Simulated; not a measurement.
# Li2TeH2O (built on the sites of a database entry of LiHO): following an unstable mode

Which phase does Li2TeH2O (built on the sites of a database entry of LiHO) fall into along its unstable mode, and how much energy does it gain?

Main program and level: unnamed code; DFT PBEsol, scalar-relativistic, plane waves, PAW.

The structure was built from a prototype and need not be the compound's stable phase.

**1. Starting point**

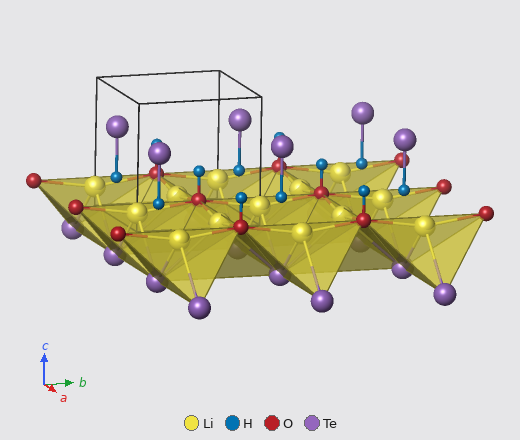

The cell as given, slightly off an axis (lithium yellow, hydrogen blue, oxygen red, tellurium purple). 2×2×1 cells are drawn. Some periodic images of atoms are drawn too.

**2. Phonons on a q mesh**

The cell comes from relaxations at this level that are not shown. Stability and thermal properties need the whole zone. Linear response on a 4×4×4 q mesh gives force constants as far as a supercell of that size would.

input.yaml reads:

```yaml
crystal:
  lattice:
    - [4.244766006, 0.0, 0.0]
    - [0.0, 4.244766006, 0.0]
    - [0.0, 0.0, 4.2805578995]
  atoms:
    - { symbol: Li, position: [0.0, 0.0, 0.1464530351] }
    - { symbol: Li, position: [0.5, 0.5, 0.1464530351] }
    - { symbol: H, position: [0.0, 0.5, 0.4478791557] }
    - { symbol: H, position: [0.5, 0.0, 0.323172483] }
    - { symbol: O, position: [0.0, 0.5, 0.2185863985] }
    - { symbol: Te, position: [0.5, 0.0, 0.7174558926] }
kpoints:
  mp_grid: { grid: [8, 8, 8] }
hamiltonian:
  xc: pbesol
scf:
  occupations: { method: gaussian, width: 0.01 }
output:
  eigenvalues: true
phonons:
  method: dfpt
  qmesh: [4, 4, 4]
  temperatures: { t_max: 1000, t_step: 50 }
  qpath:
    path:
      - [[0.0, 0.0, 0.0], [0.0, 0.5, 0.0], [0.5, 0.5, 0.0], [0.0, 0.0, 0.0], [0.0, 0.0, 0.5], [0.0, 0.5, 0.5], [0.5, 0.5, 0.5], [0.0, 0.0, 0.5]]
      - [[0.0, 0.5, 0.0], [0.0, 0.5, 0.5]]
      - [[0.5, 0.5, 0.0], [0.5, 0.5, 0.5]]
    npoints: 10
```

Started as:

```
dft run input.yaml --threads 8 --pin off --max-ram 14336MiB --backend cpu --events-out ev --progress --plain --runs-dir out
```

Numbers of over 12 decimals in the logs are rounded to 6 here.

The program printed:

```text
Warning: phonons: the dynamical matrix that this run interpolates holds no multipole term above the dipole-dipole one, and a site of this crystal is no centre of inversion, so its interpolated transverse optical and acoustic branches and sound speeds can stay off near Gamma, and the density of states and the thermodynamics with them. What a run solves at a wave vector of phonons.qpoints, Gamma apart, where the deck admits one, is free of this, and under fd what a larger phonons.supercell samples
Engine: dft, x86_64-unknown-linux-gnu
Pseudopotentials: kind: paw
Pseudopotential: Li, paw, valence charge 3, recommended cutoff 420 eV (normal), Li.paw
Pseudopotential: H, paw, valence charge 1, recommended cutoff 420 eV (normal), H.paw
Pseudopotential: O, paw, valence charge 6, recommended cutoff 420 eV (normal), O.paw
Pseudopotential: Te, paw, valence charge 16, recommended cutoff 420 eV (normal), Te.paw
Functional definition: PBEsol
  exchange = pbesol_x
  correlation = pbesol_c
Crystal: 6 atoms, lattice volume = 77.127 Å³
Basis set: ecut = 420 eV, 1511 PW (Γ), exchange–correlation on 60×60×60 points (8 copies of the dense FFT grid, shifted against one another)
Bands: 21, of which v1, the nominal top of the filled ones, is band 15 counted from 1 (14 counted from 0)
Symmetry: 8 space group operations
k-points: 75 of 512 (time reversal used)
Non-local potential: Li, projectors of the file, l = 0: 3, l = 1: 2, l = 2: 1
Non-local potential: H, projectors of the file, l = 0: 2, l = 1: 1
Non-local potential: O, projectors of the file, l = 0: 2, l = 1: 2, l = 2: 1
Non-local potential: Te, projectors of the file, l = 0: 2, l = 1: 2, l = 2: 2, l = 3: 2
PAW form: soft (Blöchl's): semilocal exchange-correlation on the pseudo side does not see the compensation charge
PAW frozen core: O, regenerated for the run's functional, and the local potential with it (the file was generated under x = pbe(κ = 0.804, μ = 0.219515), c = pbe(β = 0.066725))
PAW frozen core: Te, regenerated for the run's functional, and the local potential with it (the file was generated under x = pbe(κ = 0.804, μ = 0.219515), c = pbe(β = 0.066725))
PAW one-centre angular grid: Li, 110 points (default); XC on 64 Gauss nodes
PAW one-centre angular grid: H, 110 points (default); XC on 64 Gauss nodes
PAW one-centre angular grid: O, 110 points (default); XC on 64 Gauss nodes
PAW one-centre angular grid: Te, 590 points (default); XC on 64 Gauss nodes
Initial density: superposition of atomic densities (neutral atoms: chi_scale 0, normalization atom), corrected by the library's trained network
Initial wavefunctions: pseudopotential atomic-orbital guess
Functional: x = pbesol(κ = 0.804, μ = 0.123457), c = pbesol(β = 0.046)
SCF iter   1: F=—  HF=-7902.180484 eV  |F-HF|=—  |Δ(HF+E_count)|=         —  Δρ=7.31e-3  dr2=4.01e-2  ethr=1.77e-3  ⟨swp⟩=7.0  Hψ=8764  notcnv=0
preconditioner: auto → Resta (q_TF=auto, 2.331 Å⁻¹)  ε∞=3.4  [insulator: Δε(μ)=0.292 eV  Ē_g=10.190 eV  σ=0.010 eV  W_gap=1.00  n_scr=18 (ndim 8)  ℏωp=15.8 eV  f_vac=0.010  D(μ)=0.00/eV (n_scr^D=0)  ε∞_Penn≈3.4]
SCF iter   2: F=—  HF=-7902.168207 eV  |F-HF|=—  |Δ(HF+E_count)|=   1.23e-2  Δρ=2.82e-3  dr2=7.66e-3  ethr=1.34e-4  ⟨swp⟩=2.3  Hψ=2735  notcnv=0  defer=111
SCF iter   3: F=—  HF=-7902.166177 eV  |F-HF|=—  |Δ(HF+E_count)|=   2.03e-3  Δρ=1.70e-3  dr2=1.88e-3  ethr=2.55e-5  ⟨swp⟩=2.9  Hψ=2452  notcnv=0  defer=116
SCF iter   4: F=—  HF=-7902.165813 eV  |F-HF|=—  |Δ(HF+E_count)|=   3.64e-4  Δρ=3.81e-4  dr2=1.34e-4  ethr=6.26e-6  ⟨swp⟩=2.0  Hψ=2387  notcnv=0  defer=116
SCF iter   5: F=—  HF=-7902.165838 eV  |F-HF|=—  |Δ(HF+E_count)|=   2.45e-5  Δρ=1.41e-4  dr2=1.47e-5  ethr=4.47e-7  ⟨swp⟩=2.0  Hψ=2508  notcnv=0  defer=116
SCF iter   6: F=—  HF=-7902.165832 eV  |F-HF|=—  |Δ(HF+E_count)|=   5.67e-6  Δρ=4.42e-5  dr2=1.01e-6  ethr=4.91e-8  ⟨swp⟩=2.0  Hψ=2434  notcnv=0  defer=116
SCF iter   7: F=—  HF=-7902.165834 eV  |F-HF|=—  |Δ(HF+E_count)|=   1.98e-6  Δρ=8.64e-6  dr2=6.34e-8  ethr=3.35e-9  ⟨swp⟩=2.0  Hψ=2436  notcnv=0  defer=116
SCF iter   8: F=—  HF=-7902.165834 eV  |F-HF|=—  |Δ(HF+E_count)|=   5.54e-9  Δρ=2.50e-6  dr2=4.50e-9  ethr=2.11e-10  ⟨swp⟩=2.0  Hψ=2434  notcnv=0  defer=116
SCF iter   9: F=—  HF=-7902.165834 eV  |F-HF|=—  |Δ(HF+E_count)|=  8.28e-10  Δρ=1.00e-6  dr2=6.75e-10  ethr=1.50e-11  ⟨swp⟩=2.0  Hψ=2422  notcnv=0  defer=116
SCF iter  10: F=—  HF=-7902.165834 eV  |F-HF|=—  |Δ(HF+E_count)|=  2.23e-10  Δρ=1.53e-7  dr2=2.00e-11  ethr=2.25e-12  ⟨swp⟩=2.0  Hψ=2434  notcnv=0  defer=116
[...]
SCF 1 converged in 11 iterations: F = -7902.165834 eV  dr2 = 1.15e-12
  greatest PAW one-centre occupation: 1.000 electrons in one spin orbital (limit 2), on the Li atom at site 1 (counted from 0), in its partial waves of l = 0
Initial density: read from a saved state, or passed on in memory by an earlier SCF of this step, an earlier step, the calling program or the single point that the run made first
[...]
eigensolver tolerance schedule: the retry pair's looser diagonalisation over-reported the residual by 119572.28 of it (diagonalisation noise at an unbounded share of the residual, at the tolerance the schedule requests for it); recorded, not acted on — ethr = c·dr2/N_el stays at c = 1.0e-1
preconditioner: auto → Resta (q_TF=auto, 2.331 Å⁻¹)  ε∞=3.4  [insulator: Δε(μ)=0.185 eV  Ē_g=10.201 eV  σ=0.010 eV  W_gap=1.00  n_scr=18 (ndim 8)  ℏωp=15.8 eV  f_vac=0.007  D(μ)=0.00/eV (n_scr^D=0)  ε∞_Penn≈3.4]
[...]
SCF iter   5: F=—  HF=-7902.165834 eV  |F-HF|=—  |Δ(HF+E_count)|=  1.46e-11  Δρ=1.61e-7  dr2=1.90e-11  ethr=1.00e-12  ⟨swp⟩=1.0  Hψ=1575  notcnv=0
SCF iter   6: F=-7902.165834 eV  HF=-7902.165834 eV  |F-HF|=9.09e-13  |Δ(HF+E_count)|=  4.55e-12  Δρ=7.47e-8  dr2=3.92e-12  ethr=1.00e-12  ⟨swp⟩=2.4  Hψ=3058  notcnv=0
SCF 2 converged in 6 iterations: F = -7902.165834 eV  dr2 = 3.92e-12
k-points: 170 of 512 (irreducible under 2 space group operations, time reversal used)
iter 1 solved again at ethr=1.62e-7 eV; its pass at ethr=3.10e-3 eV (dr2=4.85e-5 eV) is discarded
SCF iter   1: F=—  HF=-7902.165833 eV  |F-HF|=—  |Δ(HF+E_count)|=         —  Δρ=6.42e-7  dr2=3.31e-10  ethr=1.62e-7  ⟨swp⟩=3.0  Hψ=24127  notcnv=0  defer=672
eigensolver tolerance schedule: the retry pair's looser diagonalisation over-reported the residual by 146546.23 of it (diagonalisation noise at an unbounded share of the residual, at the tolerance the schedule requests for it); recorded, not acted on — ethr = c·dr2/N_el stays at c = 1.0e-1
[...]
ω (cm⁻¹)  modes    IR ((D/Å)²/amu)
       -311.73      2             1.2757
        156.26      2             5.6686
        157.11      1             4.4117
        188.81      1             0.0000
        203.41      2             9.7607
        293.15      1            12.8638
        368.67      2             7.2546
        680.09      2            14.0828
       1819.11      1             3.1459
       3563.96      1             0.9051
  optical modes at Γ + LO–TO along q̂ = [1.0000, 0.0000, 0.0000]:
      ω (cm⁻¹)  modes    IR ((D/Å)²/amu)
       -311.73      1             0.6378
       -307.90      1             0.2870
        156.26      1             2.8343
        157.11      1             4.4117
        170.26      1             0.1944
        188.81      1             0.0000
        203.41      1             4.8803
        260.84      1             3.5408
        293.15      1            12.8638
[...]
optical modes at Γ + LO–TO along q̂ = [0.0000, 1.0000, 0.0000]:
      ω (cm⁻¹)  modes    IR ((D/Å)²/amu)
[...]
1819.11      1             3.1459
       3563.96      1             0.9051
  optical modes at Γ + LO–TO along q̂ = [0.0000, 0.0000, 1.0000]:
      ω (cm⁻¹)  modes    IR ((D/Å)²/amu)
       -311.73      2             1.2757
        156.26      2             5.6686
        183.76      1             0.9739
        188.81      1             0.0000
        203.41      2             9.7607
        368.67      2             7.2546
        386.14      1            16.1463
        680.09      2            14.0828
       1822.82      1             3.2881
       3564.49      1             0.9182
--- Phonons (arbitrary-q DFPT): 18 irreducible q on the 4×4×4 mesh ---
  q = [0.0000, 0.0000, 0.0000] (star 1, of the zone-centre solve; hermiticity 7.47e-8, symmetrization 1.96e-13): -311.73 -311.73 -0.00 0.00 0.00 156.26 156.26 157.11 188.81 203.41 203.41 293.15 368.67 368.67 680.09 680.09 1819.11 3563.96
  q = [0.0000, 0.0000, 0.2500] (star 2, 11 solved perturbations in 1880 linear systems a pass and spin channel, the states on 200 of 512 k-point pairs; hermiticity 1.02e-7, symmetrization 2.82e-14): -219.45 -219.45 52.70 52.70 63.21 155.97 155.97 178.94 201.17 201.19 201.19 406.80 409.51 409.51 678.39 678.39 1906.67 3564.78
  q = [0.0000, 0.0000, -0.5000] (star 1, 11 solved perturbations in 1175 linear systems a pass and spin channel, the states on 125 of 512 k-point pairs; hermiticity 1.01e-7, symmetrization 2.51e-12): -118.52 -118.52 93.51 115.88 115.88 151.79 151.79 169.77 198.62 198.62 212.29 420.20 477.39 477.39 676.27 676.27 1959.57 3565.12
  q = [0.0000, 0.2500, 0.0000] (star 4, 18 solved perturbations on 200 of 512 k-point pairs; hermiticity 6.79e-8, symmetrization 2.97e-14): -301.34 -298.42 44.64 47.51 68.91 154.34 159.96 166.50 198.33 212.10 253.00 302.02 366.30 411.03 681.63 717.98 1818.22 3563.86
  q = [0.0000, 0.2500, 0.2500] (star 8, 18 solved perturbations on 320 of 512 k-point pairs; hermiticity 1.54e-7, symmetrization 3.38e-14): -209.69 -178.61 45.66 74.44 90.09 153.39 161.06 180.51 196.59 207.91 252.12 323.08 406.07 407.54 682.78 720.15 1902.37 3564.49
  q = [0.0000, 0.2500, -0.5000] (star 4, 18 solved perturbations on 200 of 512 k-point pairs; hermiticity 8.95e-8, symmetrization 7.34e-14): -115.20 -29.13 70.48 108.24 127.14 154.49 173.73 195.20 195.62 208.18 252.74 340.17 461.02 474.06 683.58 722.18 1955.46 3565.04
  q = [0.0000, -0.5000, 0.0000] (star 2, 18 solved perturbations on 125 of 512 k-point pairs; hermiticity 6.34e-8, symmetrization 3.49e-14): -296.42 -290.78 62.42 76.04 99.45 147.73 165.15 169.90 193.13 213.66 251.74 313.49 364.01 418.37 683.66 722.00 1817.61 3563.79
  q = [0.0000, -0.5000, 0.2500] (star 4, 18 solved perturbations on 200 of 512 k-point pairs; hermiticity 1.42e-7, symmetrization 3.39e-14): -199.65 -169.70 54.95 88.91 103.06 143.23 176.11 184.74 192.17 219.72 264.73 326.83 382.44 402.26 687.80 739.22 1899.50 3564.41
  q = [0.0000, -0.5000, -0.5000] (star 2, 18 solved perturbations on 125 of 512 k-point pairs; hermiticity 6.90e-8, symmetrization 3.47e-14): -112.29 29.43 41.20 116.96 138.56 157.69 191.44 191.67 203.50 220.06 281.44 361.81 404.59 470.19 691.83 751.55 1951.89 3565.11
  q = [0.2500, 0.2500, 0.0000] (star 4, 11 solved perturbations in 2960 linear systems a pass and spin channel, the states on 320 of 512 k-point pairs; hermiticity 8.70e-8, symmetrization 5.59e-13): -307.33 -284.67 53.16 56.00 88.85 107.45 165.51 187.06 187.76 231.71 276.47 305.92 346.72 436.19 683.90 701.42 1817.93 3563.72
  q = [0.2500, 0.2500, 0.2500] (star 8, 11 solved perturbations in 4736 linear systems a pass and spin channel, the states on 512 of 512 k-point pairs; hermiticity 1.82e-7, symmetrization 2.86e-13): -190.31 -154.35 57.54 65.15 98.37 121.05 175.41 184.97 189.34 229.95 272.94 311.03 375.36 418.77 682.83 711.31 1900.92 3564.29
  q = [0.2500, 0.2500, -0.5000] (star 4, 11 solved perturbations in 2960 linear systems a pass and spin channel, the states on 320 of 512 k-point pairs; hermiticity 7.38e-8, symmetrization 3.09e-14): -50.36 22.99 61.69 77.68 145.98 178.33 178.48 199.59 212.97 217.36 273.44 314.29 436.93 463.95 681.19 718.92 1953.26 3564.86
  q = [0.2500, -0.5000, 0.0000] (star 4, 18 solved perturbations on 200 of 512 k-point pairs; hermiticity 9.69e-8, symmetrization 3.78e-14): -305.74 -293.97 63.59 77.24 78.68 95.07 173.49 178.11 209.56 231.60 283.44 322.14 338.12 450.24 686.25 699.48 1817.31 3563.61
  q = [0.2500, -0.5000, 0.2500] (star 8, 18 solved perturbations on 320 of 512 k-point pairs; hermiticity 2.06e-7, symmetrization 7.18e-15): -170.92 -169.34 65.61 70.58 97.07 119.19 176.58 181.54 210.74 230.79 285.89 326.79 352.90 415.93 688.10 706.93 1899.54 3564.16
  q = [0.2500, -0.5000, -0.5000] (star 4, 18 solved perturbations on 200 of 512 k-point pairs; hermiticity 5.76e-8, symmetrization 3.53e-14): -31.62 31.18 54.51 65.65 164.98 165.30 193.07 212.79 224.84 229.13 289.34 359.57 386.47 442.94 689.04 711.88 1951.62 3564.74
  q = [-0.5000, -0.5000, 0.0000] (star 1, 11 solved perturbations in 1175 linear systems a pass and spin channel, the states on 125 of 512 k-point pairs; hermiticity 7.98e-8, symmetrization 5.82e-13): -314.05 -314.05 -19.54 64.41 82.10 82.10 181.28 181.28 237.74 254.01 254.01 324.14 363.49 473.33 687.49 687.49 1816.93 3563.48
  q = [-0.5000, -0.5000, 0.2500] (star 2, 11 solved perturbations in 1880 linear systems a pass and spin channel, the states on 200 of 512 k-point pairs; hermiticity 1.52e-7, symmetrization 2.02e-13): -169.53 -169.53 -16.50 78.51 108.61 108.61 174.60 174.60 235.81 269.07 269.07 323.15 346.37 422.26 687.01 687.01 1899.71 3563.96
  q = [-0.5000, -0.5000, -0.5000] (star 1, 11 solved perturbations in 1175 linear systems a pass and spin channel, the states on 125 of 512 k-point pairs; hermiticity 5.53e-8, symmetrization 1.62e-12): -12.33 29.95 29.95 89.28 156.73 156.73 211.92 211.92 233.58 322.17 330.72 344.58 344.58 391.42 685.72 685.72 1951.61 3564.44
  sum rule: each row above includes the acoustic sum rule's correction from the zone centre's row sums; it moved no ω² by more than (3.28 cm⁻¹)²
  mesh force constants: q→R imaginary residual 0.00e0; ASR residual 2.745e-4 → 0.000e0 eV/Å²; symmetrization residual 2.842e-14 eV/Å²
  interpolated dispersion: 94 rows × 18 modes
  density of states and harmonic sums: on the 16×16×16 q-mesh, interpolated from the force constants of a 4×4×4 supercell (with the dipole–dipole term)
  largest difference from the sums on the solved wave vectors: F 1.86e-2 eV, S 2.38e-5 and C_V 5.13e-6 eV/K
  zero-point energy: 0.584061 eV/cell   skipped modes (ω ≤ 0): 750, of them read as no rigid motion or as one in doubt: 747 (1.861e0 modes/cell left out, lowest -314.05 cm⁻¹)   left out of the sums: 1.03e-1 of the cell's modes: C_V's classical limit lies that fraction below 3 k_B per atom; for a crystal, a wire or a layer, F and S can be off by more, and a phonons.interpolated_qmesh denser along its periods is the remedy for the sampling
[key lines of the parts left out:]
SCF converged after 11 iterations
Free energy (F): -7902.165834 eV
Fermi energy:    4.713731 eV
```

Run time: 5.8 min. Hardware: 8 threads of AMD EPYC 9R45, shared host; peak memory 2.1 GiB.

Numbers from this step:

* gap on the k-mesh: 0.1849 eV
* volume per atom: 12.85 Å³
* sum-rule residual before enforcement: 2.74e-4 eV/Å²
* lowest frequency on the path: -314.1 cm⁻¹
* point group: 4mm
* highest frequency on the path or at a solved wavevector: 3565 cm⁻¹
* highest optical mode at the zone centre (no LO-TO term): 3564 cm⁻¹
* lowest optical zone-centre mode: -311.7 cm⁻¹
* lowest mode on the q mesh (acoustic modes at Γ apart): -314.1 cm⁻¹

Frequencies (cm⁻¹) solved at each irreducible wavevector; negative means imaginary. Frequencies by wavevector, by row:

```csv
q in reciprocal lattice units,star,mode 1,mode 2,mode 3,mode 4,mode 16,mode 17,mode 18
0 0 0,1,-311.7,-311.7,0,0,680.1,1819,3564
0 0 0.25,2,-219.4,-219.4,52.7,52.7,678.4,1907,3565
0 0 -0.5,1,-118.5,-118.5,93.5,115.9,676.3,1960,3565
0 0.25 0,4,-301.3,-298.4,44.6,47.5,718,1818,3564
0 0.25 0.25,8,-209.7,-178.6,45.7,74.4,720.1,1902,3564
0 0.25 -0.5,4,-115.2,-29.1,70.5,108.2,722.2,1956,3565
0 -0.5 0,2,-296.4,-290.8,62.4,76,722,1818,3564
0 -0.5 0.25,4,-199.7,-169.7,55,88.9,739.2,1900,3564
0 -0.5 -0.5,2,-112.3,29.4,41.2,117,751.5,1952,3565
0.25 0.25 0,4,-307.3,-284.7,53.2,56,701.4,1818,3564
0.25 0.25 0.25,8,-190.3,-154.3,57.5,65.2,711.3,1901,3564
0.25 0.25 -0.5,4,-50.4,23,61.7,77.7,718.9,1953,3565
0.25 -0.5 0,4,-305.7,-294,63.6,77.2,699.5,1817,3564
0.25 -0.5 0.25,8,-170.9,-169.3,65.6,70.6,706.9,1900,3564
0.25 -0.5 -0.5,4,-31.6,31.2,54.5,65.7,711.9,1952,3565
-0.5 -0.5 0,1,-314.1,-314.1,-19.5,64.4,687.5,1817,3564
-0.5 -0.5 0.25,2,-169.5,-169.5,-16.5,78.5,687,1900,3564
-0.5 -0.5 -0.5,1,-12.3,29.9,29.9,89.3,685.7,1952,3564
```

Interpolated from a 4×4×4 q mesh, with the LO-TO term (at Γ the limit along the path; where Γ stands inside the path, tables give the limit on arrival). The phonon branches at the labelled points (cm⁻¹):

```csv
point,branch 1,branch 2,branch 3,branch 4,branch 15,branch 16,branch 17,branch 18
Γ,-312,-308,0,0,680,713,1819,3564
X,-296,-291,62,76,684,722,1818,3564
M,-314,-314,-20,64,688,688,1817,3564
Γ,-312,-308,0,0,680,713,1819,3564
Z,-118,-118,94,116,676,676,1960,3565
R,-112,29,41,117,692,752,1952,3565
A,-12,30,30,89,686,686,1952,3564
Z,-118,-118,94,116,676,676,1960,3565
jump to X,-296,-291,62,76,684,722,1818,3564
R,-112,29,41,117,692,752,1952,3565
jump to M,-314,-314,-20,64,688,688,1817,3564
A,-12,30,30,89,686,686,1952,3564
```

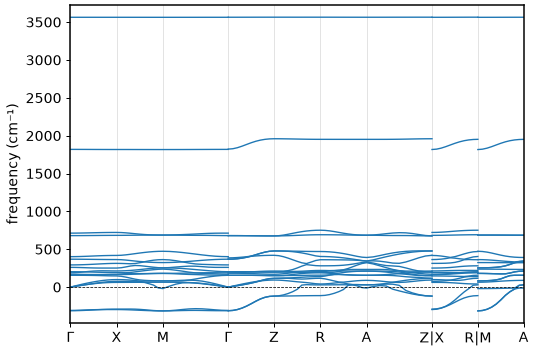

Phonon branches along the path.

Symmetry leaves 18 wavevectors to solve. The lowest mode among them, the acoustic zeros apart, lies at q = (-0.5, -0.5, 0) and is imaginary, 314.1i cm⁻¹, so the energy falls along it.

(Part 1 of 3 ends here.)

[Logs are printed without paths, hosts, clocks, repeated set-up lines and the standing remarks that a program may print on its own settings, such as how far it seeks lower states.]

[Hosts, paths, dates, database ids (printed as entryN), source tags and the programs' standing remarks are cut or masked in the printed files.]
